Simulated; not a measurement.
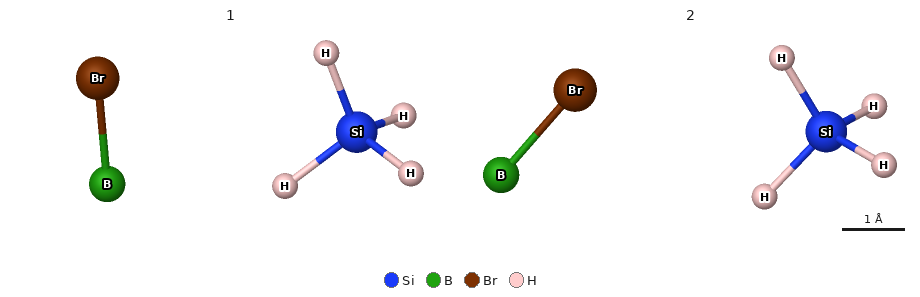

Two geometries of BSiH₄Br, drawn at one scale. One is the start of a relaxation, the other its converged end. Style: ball-and-stick. Shown at a tilt.

All numbers below come from RKS PBE0-D4/def2-TZVP. (force threshold 0.005 eV/Å; at most 200 steps)

Question: Which one is relaxed?

Answer: Structure 1 is the relaxed one. The atom that moves furthest after the best rigid fit is the B atom (1.09 Å). Largest moves by element: B 1.09 Å, H 0.37 Å, Br 0.36 Å, Si 0.16 Å. Among the contacts that change: H–Si 1.503 → 1.485 Å, B–Br 1.907 → 1.896 Å. The energy falls by 0.027 eV in 21 accepted moves (23 points after the start). The largest force component goes from 0.3 to 0.0047 eV/Å. The line search rejected the trial steps at points 6, 9 of the run, counted from 0. The forces were under the threshold at step 3 (counted from 0), but the run went on from there.

Limits of the set-up: the start holds two separate molecules, 3.4 Å apart at their closest, whose relative position is a soft coordinate.

Cost: a run of the PBE0-D4/def2-TZVP calculation behind this (7 atoms in its input) took 1.8 min (wall time) on 2 threads of Intel Xeon Platinum 8175M. Launch command: `dft run in.yaml --threads 2 --pin off --events-out ev --progress --plain --max-ram 4352MiB`. The host was shared, so the time is rough. The program was a development build.
